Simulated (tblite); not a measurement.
# Geometry relaxation, with input and output: C2H6O2SSi (part 1 of 4)

C2H6O2SSi, SMILES S[SiH]1OCCO1, computed with GFN2-xTB geometry optimisation, gas phase (tblite 0.8.0).

It belongs to a series of runs on one base structure; here: H on Si replaced by SH.

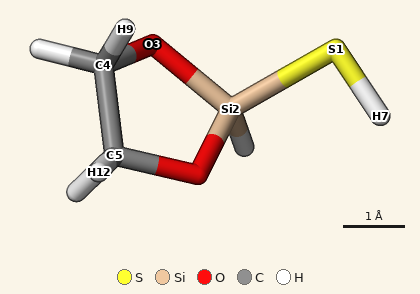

**Figure 1.** The starting structure (stick view, seen at a tilt; atoms are numbered from 1 in the order of the input).

Key numbers

| quantity | value |
| --- | --- |
| outcome | converged |
| total energy | −559.6271 eV |
| hardware | 1 CPU thread, shared host |
| wall time | 0.64 s |
| peak memory | 0.17 GiB |

Input file
```
{"job": {"kind": "relax", "xc": "GFN2-xTB", "basis": "xTB"}, "charge": 0, "multiplicity": 1}
S      2.516500     0.140100     1.325800
Si     1.006300     0.743400    -0.061900
O     -0.381900     1.126200     0.776300
C     -1.277400     0.012400     0.642200
C     -0.961700    -0.671100    -0.684100
O      0.460300    -0.619100    -0.869700
H      3.347100    -0.357100     0.408700
H      1.443200     1.811000    -0.977500
H     -1.090000    -0.680000     1.493100
H     -2.321000     0.341500     0.701700
H     -1.435100    -0.135300    -1.527200
H     -1.305100    -1.712600    -0.709200
```

The first line tells a small driver script what to run in tblite; the rest is the geometry in Å.

Command:
```bash
OMP_NUM_THREADS=1 python <driver script> task.json out
```

The program's output
```
step      E/eV     max force
  0    -559.46021    1.394
  1    -559.52039    0.704
  2    -559.54814    0.320
  3    -559.55468    0.228
  4    -559.56225    0.178
  5    -559.56607    0.184
  6    -559.57192    0.171
  7    -559.57397    0.108
  8    -559.57533    0.109
  9    -559.57685    0.127
 10    -559.57931    0.161
 11    -559.58215    0.158
 12    -559.58475    0.128
 13    -559.58700    0.132
 14    -559.58974    0.212
 15    -559.59362    0.273
 16    -559.59763    0.222
 17    -559.60036    0.147
 18    -559.60223    0.128
 19    -559.60395    0.140
 20    -559.60580    0.172
 21    -559.60744    0.128
 22    -559.60863    0.105
 23    -559.60965    0.108
 24    -559.61099    0.123
 25    -559.61268    0.128
 26    -559.61433    0.096
 27    -559.61554    0.105
 28    -559.61628    0.128
 29    -559.61714    0.081
 30    -559.61785    0.053
 31    -559.61824    0.048
 32    -559.61847    0.039
 33    -559.61874    0.041
 34    -559.61909    0.060
 35    -559.61944    0.062
 36    -559.61966    0.037
 37    -559.61978    0.021
 38    -559.61985    0.018
 39    -559.61989    0.018
 40    -559.61994    0.021
 41    -559.61998    0.020
 42    -559.62002    0.016
 43    -559.62006    0.015
 44    -559.62010    0.015
 45    -559.62013    0.012
 46    -559.62016    0.012
 47    -559.62018    0.012
 48    -559.62020    0.013
 49    -559.62022    0.012
 50    -559.62024    0.011
 51    -559.62026    0.012
 52    -559.62028    0.014
 53    -559.62031    0.018
 54    -559.62036    0.025
 55    -559.62043    0.026
 56    -559.62051    0.026
 57    -559.62059    0.030
 58    -559.62066    0.025
 59    -559.62072    0.022
 60    -559.62079    0.023
 61    -559.62088    0.023
 62    -559.62098    0.027
 63    -559.62108    0.026
 64    -559.62121    0.034
 65    -559.62138    0.040
 66    -559.62153    0.041
 67    -559.62160    0.021
 68    -559.62168    0.049
 69    -559.62175    0.028
 70    -559.62184    0.015
 71    -559.62194    0.016
 72    -559.62202    0.022
 73    -559.62207    0.021
 74    -559.62211    0.019
 75    -559.62218    0.016
 76    -559.62225    0.022
 77    -559.62228    0.025
 78    -559.62234    0.027
 79    -559.62246    0.035
 80    -559.62261    0.064
 81    -559.62291    0.060
 82    -559.62342    0.048
 83    -559.62392    0.063
 84    -559.62410    0.041
 85    -559.62438    0.042
 86    -559.62471    0.068
 87    -559.62505    0.025
 88    -559.62513    0.034
 89    -559.62518    0.018
 90    -559.62522    0.015
 91    -559.62526    0.020
 92    -559.62530    0.025
 93    -559.62533    0.029
 94    -559.62537    0.031
 95    -559.62542    0.033
 96    -559.62553    0.039
 97    -559.62571    0.048
 98    -559.62595    0.039
 99    -559.62561    0.175
100    -559.62618    0.018
101    -559.62625    0.014
102    -559.62629    0.069
103    -559.62634    0.034
104    -559.62640    0.020
105    -559.62665    0.049
106    -559.62678    0.072
107    -559.62688    0.046
108    -559.62706    0.057
109    -559.62711    0.010
```

Trajectory as extended XYZ (Å, eV, eV/Å), 66 of the 110 frames kept, from step=0 to step=109
```
12
Properties=species:S:1:pos:R:3:forces:R:3 step=0 energy=-559.46021
S     2.5165    0.1401    1.3258    0.1900   0.0260  -0.2060
Si    1.0063    0.7434   -0.0619   -0.4890  -0.2670  -0.1150
O    -0.3819    1.1262    0.7763    0.1810  -1.0020  -0.7730
C    -1.2774    0.0124    0.6422    0.3000   0.1570   0.5020
C    -0.9617   -0.6711   -0.6841    0.4370  -0.0520  -0.4620
O     0.4603   -0.6191   -0.8697   -0.8200   0.8870   0.6960
H     3.3471   -0.3571    0.4087   -0.1360   0.0590   0.1520
H     1.4432    1.8110   -0.9775   -0.2980  -0.3660   0.3600
H    -1.0900   -0.6800    1.4931   -0.0370   0.2970  -0.4440
H    -2.3210    0.3415    0.7017    0.2610   0.1860  -0.0880
H    -1.4351   -0.1353   -1.5272    0.1650  -0.0710   0.3020
H    -1.3051   -1.7126   -0.7092    0.2460   0.1460   0.0750
12
Properties=species:S:1:pos:R:3:forces:R:3 step=2 energy=-559.54814
S     2.5213    0.1428    1.3182   -0.0210   0.1230  -0.0510
Si    0.9952    0.7352   -0.0643    0.2120  -0.0340   0.1080
O    -0.3763    1.0950    0.7518   -0.0230   0.0160  -0.0410
C    -1.2710    0.0154    0.6488   -0.0970  -0.1320  -0.2310
C    -0.9528   -0.6717   -0.6910   -0.2470   0.0470   0.1650
O     0.4355   -0.5913   -0.8492    0.0140  -0.0270  -0.0800
H     3.3434   -0.3558    0.4127    0.0280  -0.0340  -0.0400
H     1.4307    1.7967   -0.9632   -0.2160  -0.1520   0.1810
H    -1.0902   -0.6725    1.4806    0.0260  -0.0390  -0.0320
H    -2.3098    0.3498    0.6986    0.1320   0.2210  -0.0480
H    -1.4305   -0.1361   -1.5181   -0.0210   0.0560   0.0460
H    -1.2944   -1.7082   -0.7068    0.2100  -0.0430   0.0250
12
Properties=species:S:1:pos:R:3:forces:R:3 step=3 energy=-559.55468
S     2.5215    0.1451    1.3165    0.0220   0.1020  -0.0030
Si    0.9973    0.7336   -0.0629    0.1290  -0.0770   0.1190
O    -0.3760    1.0916    0.7483   -0.0310   0.0870   0.0210
C    -1.2718    0.0136    0.6459   -0.0680  -0.0760  -0.1310
C    -0.9557   -0.6710   -0.6892   -0.1540   0.0210   0.0820
O     0.4328   -0.5884   -0.8480    0.0500  -0.0980  -0.1240
H     3.3434   -0.3562    0.4126    0.0300  -0.0350  -0.0440
H     1.4257    1.7926   -0.9586   -0.1700  -0.0650   0.1090
H    -1.0898   -0.6722    1.4786    0.0130  -0.0560  -0.0190
H    -2.3064    0.3544    0.6974    0.0650   0.2140  -0.0430
H    -1.4302   -0.1353   -1.5163   -0.0550   0.0600   0.0140
H    -1.2897   -1.7084   -0.7061    0.1690  -0.0770   0.0180
12
Properties=species:S:1:pos:R:3:forces:R:3 step=5 energy=-559.56607
S     2.5261    0.1536    1.3145    0.1610   0.0180   0.0780
Si    1.0025    0.7243   -0.0547   -0.1200  -0.1240   0.0280
O    -0.3766    1.0888    0.7427   -0.0050   0.0560   0.0750
C    -1.2747    0.0099    0.6392    0.0250   0.1100   0.1110
C    -0.9635   -0.6702   -0.6865    0.1190  -0.0520  -0.1300
O     0.4291   -0.5877   -0.8514    0.0300  -0.0910  -0.0740
H     3.3445   -0.3585    0.4105    0.0020  -0.0170  -0.0130
H     1.4085    1.7838   -0.9461   -0.0760   0.0750  -0.0080
H    -1.0892   -0.6743    1.4731   -0.0450  -0.0380  -0.0170
H    -2.2983    0.3740    0.6931   -0.0450   0.1320  -0.0220
H    -1.4336   -0.1310   -1.5125   -0.0900   0.0110  -0.0210
H    -1.2734   -1.7134   -0.7040    0.0440  -0.0800  -0.0060
12
Properties=species:S:1:pos:R:3:forces:R:3 step=7 energy=-559.57397
S     2.5410    0.1625    1.3178    0.0990   0.0010   0.0160
Si    1.0008    0.7094   -0.0464   -0.0120   0.0150  -0.0390
O    -0.3770    1.0897    0.7438    0.0610  -0.0550   0.0680
C    -1.2765    0.0136    0.6385    0.0160   0.0530   0.0190
C    -0.9638   -0.6727   -0.6911    0.0680  -0.0140  -0.0310
O     0.4287   -0.5932   -0.8593    0.0120   0.0080   0.0230
H     3.3457   -0.3618    0.4078    0.0040  -0.0140   0.0010
H     1.3877    1.7808   -0.9350   -0.0440   0.0510   0.0020
H    -1.0926   -0.6786    1.4677   -0.1030   0.0290  -0.0120
H    -2.2938    0.3995    0.6879   -0.0230   0.0010  -0.0090
H    -1.4425   -0.1275   -1.5107   -0.0290  -0.0890  -0.0120
H    -1.2565   -1.7225   -0.7029   -0.0480   0.0120  -0.0270
12
Properties=species:S:1:pos:R:3:forces:R:3 step=8 energy=-559.57533
S     2.5461    0.1638    1.3191    0.0360   0.0200  -0.0220
Si    1.0001    0.7074   -0.0460    0.0630   0.0390  -0.0080
O    -0.3756    1.0892    0.7464    0.0680  -0.0630   0.0570
C    -1.2764    0.0158    0.6390   -0.0070  -0.0030  -0.0370
C    -0.9619   -0.6735   -0.6927   -0.0030   0.0070   0.0300
O     0.4295   -0.5945   -0.8604    0.0140   0.0260   0.0300
H     3.3460   -0.3627    0.4073    0.0180  -0.0220  -0.0090
H     1.3835    1.7822   -0.9335   -0.0420   0.0360   0.0100
H    -1.0958   -0.6788    1.4668   -0.1020   0.0340  -0.0040
H    -2.2941    0.4036    0.6868    0.0020  -0.0110  -0.0160
H    -1.4449   -0.1292   -1.5110   -0.0030  -0.0930  -0.0120
H    -1.2553   -1.7238   -0.7035   -0.0430   0.0300  -0.0200
12
Properties=species:S:1:pos:R:3:forces:R:3 step=10 energy=-559.57931
S     2.5622    0.1695    1.3201   -0.0760   0.0550  -0.0960
Si    1.0035    0.7044   -0.0447    0.1410   0.0450   0.0640
O    -0.3665    1.0826    0.7577    0.0380  -0.0550   0.0300
C    -1.2770    0.0210    0.6377   -0.0430  -0.0920  -0.0850
C    -0.9576   -0.6754   -0.6947   -0.1160   0.0320   0.1010
O     0.4325   -0.5959   -0.8612    0.0030   0.0430   0.0250
H     3.3487   -0.3672    0.4050    0.0500  -0.0390  -0.0280
H     1.3688    1.7890   -0.9290   -0.0190   0.0210   0.0110
H    -1.1129   -0.6768    1.4642   -0.0770   0.0000   0.0350
H    -2.2942    0.4141    0.6823    0.0490   0.0010  -0.0550
H    -1.4513   -0.1408   -1.5130    0.0570  -0.0410  -0.0320
H    -1.2550   -1.7252   -0.7062   -0.0070   0.0310   0.0280
12
Properties=species:S:1:pos:R:3:forces:R:3 step=12 energy=-559.58475
S     2.5853    0.1827    1.3151   -0.0560   0.0320  -0.1110
Si    1.0151    0.7009   -0.0387    0.0020   0.0290   0.0320
O    -0.3498    1.0661    0.7766   -0.0420  -0.0280   0.0330
C    -1.2798    0.0246    0.6325   -0.0280  -0.0710   0.0160
C    -0.9562   -0.6767   -0.6937   -0.0630   0.0120   0.0340
O     0.4352   -0.5937   -0.8597   -0.0190   0.0200   0.0040
H     3.3562   -0.3773    0.3997    0.0500  -0.0350  -0.0200
H     1.3423    1.8006   -0.9195    0.0330   0.0170   0.0000
H    -1.1458   -0.6741    1.4617   -0.0440  -0.0610   0.0710
H    -2.2905    0.4338    0.6699    0.0410   0.0390  -0.1000
H    -1.4577   -0.1613   -1.5181    0.0960   0.0600  -0.0560
H    -1.2532   -1.7262   -0.7076    0.0280  -0.0130   0.0960
12
Properties=species:S:1:pos:R:3:forces:R:3 step=13 energy=-559.58700
S     2.5935    0.1890    1.3099    0.0040   0.0040  -0.0810
Si    1.0199    0.7001   -0.0354   -0.1040   0.0220  -0.0220
O    -0.3439    1.0579    0.7846   -0.0630  -0.0140   0.0480
C    -1.2815    0.0241    0.6308   -0.0110  -0.0250   0.0740
C    -0.9572   -0.6769   -0.6924    0.0130  -0.0100  -0.0230
O     0.4353   -0.5917   -0.8586   -0.0190   0.0000  -0.0050
H     3.3605   -0.3824    0.3970    0.0360  -0.0250  -0.0120
H     1.3318    1.8054   -0.9151    0.0500   0.0170  -0.0030
H    -1.1605   -0.6743    1.4621   -0.0400  -0.0710   0.0620
H    -2.2876    0.4432    0.6622    0.0130   0.0470  -0.0990
H    -1.4577   -0.1682   -1.5214    0.0910   0.0840  -0.0460
H    -1.2513   -1.7268   -0.7056    0.0300  -0.0300   0.1050
12
Properties=species:S:1:pos:R:3:forces:R:3 step=15 energy=-559.59362
S     2.6172    0.2069    1.2895    0.1140  -0.0460  -0.0110
Si    1.0252    0.7003   -0.0287   -0.2500   0.0190  -0.1080
O    -0.3317    1.0340    0.8119   -0.0680  -0.0050   0.0730
C    -1.2878    0.0212    0.6307    0.0050   0.0770   0.1160
C    -0.9588   -0.6782   -0.6900    0.1590  -0.0480  -0.0900
O     0.4349   -0.5866   -0.8559    0.0070  -0.0410  -0.0140
H     3.3753   -0.3984    0.3884   -0.0100   0.0020  -0.0090
H     1.3064    1.8200   -0.9031    0.0630   0.0000   0.0010
H    -1.2056   -0.6800    1.4677   -0.0490  -0.0260  -0.0270
H    -2.2789    0.4725    0.6332   -0.0500   0.0260  -0.0480
H    -1.4508   -0.1818   -1.5333    0.0550   0.0750   0.0500
H    -1.2443   -1.7306   -0.6924    0.0240  -0.0340   0.0680
12
Properties=species:S:1:pos:R:3:forces:R:3 step=17 energy=-559.60036
S     2.6482    0.2252    1.2636    0.0360  -0.0170  -0.0250
Si    1.0198    0.7032   -0.0256   -0.0860   0.0120  -0.0130
O    -0.3221    1.0074    0.8490   -0.0240  -0.0140   0.0400
C    -1.2962    0.0206    0.6347   -0.0150   0.0600  -0.0210
C    -0.9539   -0.6820   -0.6892    0.0990  -0.0310   0.0130
O     0.4370   -0.5842   -0.8543    0.0540  -0.0390   0.0080
H     3.3923   -0.4171    0.3770   -0.0390   0.0090  -0.0450
H     1.2828    1.8375   -0.8902    0.0380  -0.0270   0.0090
H    -1.2609   -0.6879    1.4728   -0.0600   0.0600  -0.1200
H    -2.2718    0.5058    0.5971   -0.0490  -0.0300   0.0190
H    -1.4384   -0.1930   -1.5437    0.0140   0.0210   0.1440
H    -1.2356   -1.7363   -0.6731    0.0310  -0.0050  -0.0090
12
Properties=species:S:1:pos:R:3:forces:R:3 step=18 energy=-559.60223
S     2.6563    0.2289    1.2570   -0.0280   0.0120  -0.0400
Si    1.0159    0.7043   -0.0254    0.0310   0.0080   0.0460
O    -0.3207    1.0012    0.8589   -0.0020  -0.0040   0.0170
C    -1.2987    0.0221    0.6353   -0.0180   0.0120  -0.0790
C    -0.9501   -0.6838   -0.6888    0.0240  -0.0090   0.0610
O     0.4391   -0.5850   -0.8541    0.0580  -0.0200   0.0280
H     3.3953   -0.4212    0.3732   -0.0350   0.0000  -0.0660
H     1.2786    1.8410   -0.8872    0.0250  -0.0310   0.0080
H    -1.2751   -0.6884    1.4711   -0.0580   0.0550  -0.0970
H    -2.2716    0.5127    0.5892   -0.0400  -0.0340   0.0180
H    -1.4351   -0.1948   -1.5425    0.0060   0.0100   0.1270
H    -1.2328   -1.7379   -0.6687    0.0360   0.0010  -0.0230
12
Properties=species:S:1:pos:R:3:forces:R:3 step=20 energy=-559.60580
S     2.6754    0.2396    1.2409   -0.0630   0.0260  -0.0440
Si    1.0125    0.7053   -0.0206    0.1420   0.0060   0.0970
O    -0.3153    0.9858    0.8817    0.0060   0.0070  -0.0350
C    -1.3048    0.0264    0.6317   -0.0220  -0.0380  -0.0560
C    -0.9410   -0.6879   -0.6850   -0.0640   0.0210   0.0690
O     0.4463   -0.5868   -0.8509    0.0290   0.0140   0.0690
H     3.4000   -0.4310    0.3605   -0.0490   0.0020  -0.0760
H     1.2662    1.8476   -0.8784    0.0100  -0.0300   0.0020
H    -1.3124   -0.6864    1.4622   -0.0410   0.0110   0.0000
H    -2.2722    0.5292    0.5717    0.0130  -0.0290  -0.0200
H    -1.4298   -0.2006   -1.5343   -0.0020   0.0140   0.0160
H    -1.2236   -1.7418   -0.6614    0.0420  -0.0040  -0.0220
12
Properties=species:S:1:pos:R:3:forces:R:3 step=22 energy=-559.60863
S     2.6978    0.2549    1.2192    0.0410  -0.0120   0.0170
Si    1.0161    0.7058   -0.0095    0.0220   0.0060   0.0440
O    -0.3075    0.9648    0.9059   -0.0240   0.0140  -0.0270
C    -1.3126    0.0289    0.6268    0.0040  -0.0110   0.0490
C    -0.9345   -0.6914   -0.6785   -0.0160   0.0110  -0.0120
O     0.4535   -0.5858   -0.8420   -0.0050   0.0020   0.0650
H     3.4033   -0.4431    0.3419   -0.0830   0.0230  -0.0600
H     1.2481    1.8538   -0.8659    0.0130  -0.0160  -0.0060
H    -1.3604   -0.6846    1.4536   -0.0180  -0.0030   0.0590
H    -2.2694    0.5509    0.5472    0.0440  -0.0150  -0.0400
H    -1.4237   -0.2080   -1.5274   -0.0050   0.0070  -0.0680
H    -1.2093   -1.7469   -0.6531    0.0260  -0.0070  -0.0200
12
Properties=species:S:1:pos:R:3:forces:R:3 step=23 energy=-559.60965
S     2.7077    0.2609    1.2105    0.0800  -0.0240   0.0470
Si    1.0184    0.7061   -0.0038   -0.0490   0.0060   0.0120
O    -0.3050    0.9564    0.9148   -0.0330   0.0190  -0.0020
C    -1.3158    0.0293    0.6260    0.0160   0.0020   0.0620
C    -0.9328   -0.6924   -0.6761    0.0200   0.0000  -0.0410
O     0.4558   -0.5849   -0.8367   -0.0110  -0.0100   0.0450
H     3.4028   -0.4476    0.3330   -0.0880   0.0260  -0.0570
H     1.2408    1.8559   -0.8608    0.0160  -0.0120  -0.0050
H    -1.3802   -0.6841    1.4520   -0.0050   0.0070   0.0600
H    -2.2667    0.5596    0.5359    0.0370  -0.0070  -0.0330
H    -1.4212   -0.2107   -1.5268    0.0030  -0.0060  -0.0660
H    -1.2026   -1.7492   -0.6499    0.0130  -0.0020  -0.0230
```

Hardware: one thread of Arm Neoverse V1. The machine was shared with other jobs.
